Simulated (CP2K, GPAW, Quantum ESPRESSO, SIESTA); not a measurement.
# Wurtzite SiC, size series (200 atoms): other programs against plane waves

One geometry of wurtzite SiC, size series (200 atoms) is solved by several programs and methods. How far do their forces lie from a plane-wave PBE run?

Results are calculated, not measured.

## Step 1: The cell

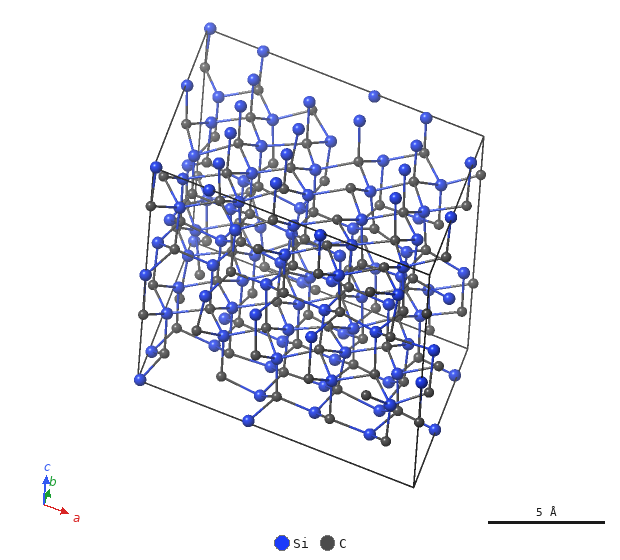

The cell (silicon blue, carbon dark grey). Bonds to atoms that aren't drawn are left out. Some periodic images of atoms are drawn too.

The cell holds 200 atoms (100 Si and 100 C), with edges of 15.38, 15.38 and 10.10 Å. Recipe: wurtzite SiC (a = 3.076 Å, c = 5.048 Å), 5 x 5 x 2 conventional cells; every coordinate displaced by a Gaussian of 0.08 Å. Then every atom was moved at random, 0.03 Å r.m.s. a Cartesian component. The density is 3.22 g/cm³.

## Step 2: The reference input

Quantum ESPRESSO 7.5: Kohn-Sham DFT, PBE, SSSP efficiency 1.3.0 pseudopotentials, plane waves. Its input, pw.in:

```
&control
  calculation = 'scf'
  pseudo_dir = './pseudo'
  outdir = './tmp'
  disk_io = 'none'
  tprnfor = .true.
  tstress = .true.
/
&system
  ibrav = 0
  nat = 200
  ntyp = 2
  ecutwfc = 45
  ecutrho = 360
  nosym = .true.
  occupations = 'smearing'
  smearing = 'fd'
  degauss = 0.003675
/
&electrons
  conv_thr = 1.0e-06
  electron_maxstep = 100
  mixing_beta = 0.4
  mixing_mode = 'plain'
  diagonalization = 'david'
/
ATOMIC_SPECIES
Si 28.085 Si.upf
C 12.011 C.upf
CELL_PARAMETERS angstrom
15.38000 0.00000 0.00000
-7.69000 13.31947 0.00000
0.00000 0.00000 10.09600
ATOMIC_POSITIONS crystal
Si 0.00842 0.00164 0.00394
C 0.06602 0.13849 0.06831
Si 0.06403 0.13707 0.25581
C 0.00224 0.00087 0.30783
[... 194 atom lines left out ...]
Si 0.87271 0.93546 0.74780
C 0.79684 0.79735 0.81625
K_POINTS gamma
```

```console
$ OMP_NUM_THREADS=1 mpirun -np 4 pw.x -in pw.in > output.txt
```

The job ended after 7.2 min (4 MPI ranks of Arm Neoverse V2, shared host; peak memory 8.1 GiB; 29 min of CPU time).

It converged with an r.m.s. force component of 2.6 eV/Å and a pressure of 11 GPa.

Its highest filled and lowest empty levels lie 1.47 eV apart on its k-points.

## Step 3: What was run beside it

- CP2K 2026.2: Gaussian basis with GTH pseudopotentials and a plane-wave density; labels give functional, basis (MOLOPT sets; SR short-range, UZH the newer set with its own potentials), grid cutoff/relative cutoff and solver (OT: orbital transformation; TRS4, TC2, SIGN: linear-scaling purification with its sparsity filter), or its built-in tight binding.
- GPAW 26.7.0: PAW with atomic orbitals (LCAO), plane waves or a real-space grid of spacing h.
- SIESTA 5.4.2: numerical atomic orbitals, whose automatically made sets are far from complete, with PseudoDojo norm-conserving potentials that we converted to its format (checked against plane waves on the same files for H, C, O, Si, Ge and Ca alone); labels give functional, basis size, energy shift and mesh cutoff.

All use the same cell and atoms, and the electronic-structure runs the same k-mesh.

## Step 4: Side by side

Differences are against the reference: forces as r.m.s. over components, share as that over the reference's r.m.s. force, slope as the fitted ratio of a run's forces to the reference's.

| run | Δ force, r.m.s. (meV/Å) | share (%) | slope | Δ pressure (GPa) | Δ gap (eV) | cores | CPU time | memory (GiB) |
| --- | --- | --- | --- | --- | --- | --- | --- | --- |
| reference | - | - | - | - | - | 4 | 29 min | 8.1 |
| CP2K GFN1-xTB, OT DIIS | 703 | 26.9 | 1.015 | 22.5 | - | 2 | - | - |
| CP2K PBE, DZVP-MOLOPT-SR, 450/50 Ry, OT CG | 42.0 | 1.60 | 0.998 | -1.32 | 0.0362 | 4 | - | - |
| CP2K PBE, SZV-MOLOPT-SR, 450/50 Ry, OT CG (coarse) | 805 | 30.8 | 1.266 | 17.3 | 1.96 | 2 | - | - |
| GPAW PBE, LCAO dzp, h 0.2 Å | 124 | 4.75 | 1.042 | - | 0.0606 | 4 | - | - |
| GPAW PBE, LCAO szp(dzp), h 0.2 Å (coarse) | 188 | 7.20 | 1.060 | - | 0.275 | 2 | - | - |
| SIESTA PBE, DZ, shift 0.01 Ry, mesh 300 Ry (coarse) | 387 | 14.8 | 1.121 | 17.5 | 0.482 | 2 | - | - |
| SIESTA PBE, DZP, shift 0.01 Ry, mesh 300 Ry | 133 | 5.09 | 1.044 | 2.41 | -0.0192 | 4 | - | - |

Rows marked coarse were listed beforehand as settings not expected to be converged; some can still land near the reference.

Runs without a result: CP2K PBE, DZVP-MOLOPT-SR, 450/50 Ry, SIGN filter 1e-03, SCF 1e-04 (ended with an error or stopped unconverged).

At other geometries of this session 1 more runs gave no result.

CPU time is summed over cores on shared hosts, so it is rough.

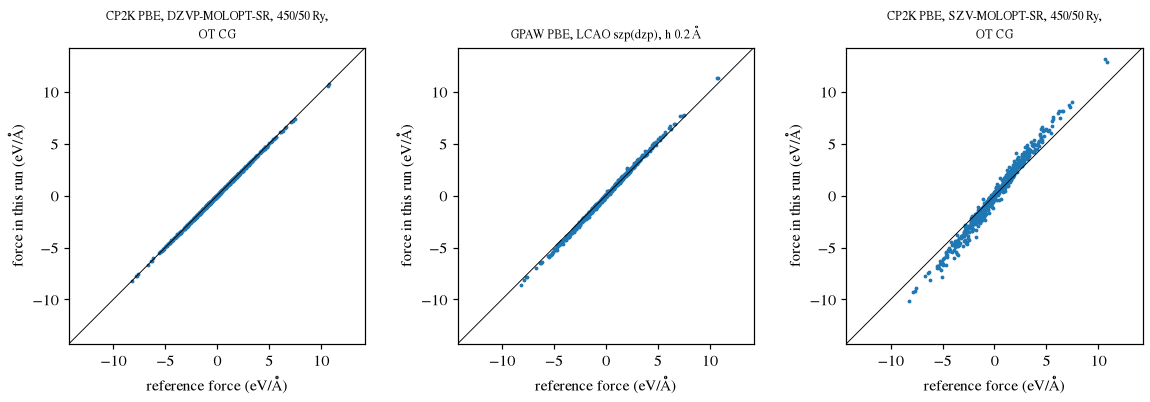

Force components against those of the reference; the line marks equality.

## Step 5: Findings

Forces lie from 1.6 % (CP2K PBE, DZVP-MOLOPT-SR, 450/50 Ry, OT CG) to 31 % (CP2K PBE, SZV-MOLOPT-SR, 450/50 Ry, OT CG, coarse) of the reference's r.m.s. force of 2.6 eV/Å away from it. The PBE runs in local orbitals, coarse settings apart, differ by 1.6 % (CP2K PBE, DZVP-MOLOPT-SR, 450/50 Ry, OT CG) to 5.1 % (SIESTA PBE, DZP, shift 0.01 Ry, mesh 300 Ry); basis, grid and potentials can all enter. Tight binding differs by 27 % (CP2K GFN1-xTB, OT DIIS); it is another model, with fitted parameters of its own, and the xTB methods hold dispersion. Runs with settings chosen to be coarse differ by 7.2 % (GPAW PBE, LCAO szp(dzp), h 0.2 Å) to 31 % (CP2K PBE, SZV-MOLOPT-SR, 450/50 Ry, OT CG), their programs' other errors included.

CP2K PBE, SZV-MOLOPT-SR, 450/50 Ry, OT CG stiffens the forces by a factor of 1.27 while following their directions (correlation 0.993); the slopes of the 3 CP2K runs lie between 1.00 and 1.27. Pressures at PBE, coarse settings apart, lie -1.32 to +2.41 GPa from the reference's. Gaps at PBE, coarse settings apart, lie -0.02 to +0.06 eV from the reference's, on k-points that hold the band edges only if these fold onto them.

Caveats: Periodic xTB results under one method name differ between programs and library versions. The reference's pressure holds the uncorrected Pulay stress of its 45 Ry basis, so small pressure differences may be the reference's own error. The reference's stress is far from hydrostatic: its diagonal is 8.3, 13.2, 10.1 GPa, compression counted positive. The electronic-structure runs sample only Γ, in a cell whose shortest periodic width is 10 Å. The reference's pressure of 11 GPa reflects the volume that the recipe set, positions that aren't this level's minimum and the coarse k-sampling. Where levels are smeared, the DFT runs use Fermi–Dirac occupations at 580 K (0.05 eV), and energies are free energies. The atoms were displaced at random, and shares hang on the size of the forces that this gives. The reference's cutoffs and mesh weren't converged further here.

[Logs are printed without paths, hosts, clocks, repeated set-up lines and the standing remarks that a program may print on its own settings, such as how far it seeks lower states.]

[Hosts, paths, dates, database ids (printed as entryN), source tags and the programs' standing remarks are cut or masked in the printed files.]

[Cells were taken only where this reference lay near another plane-wave run.]
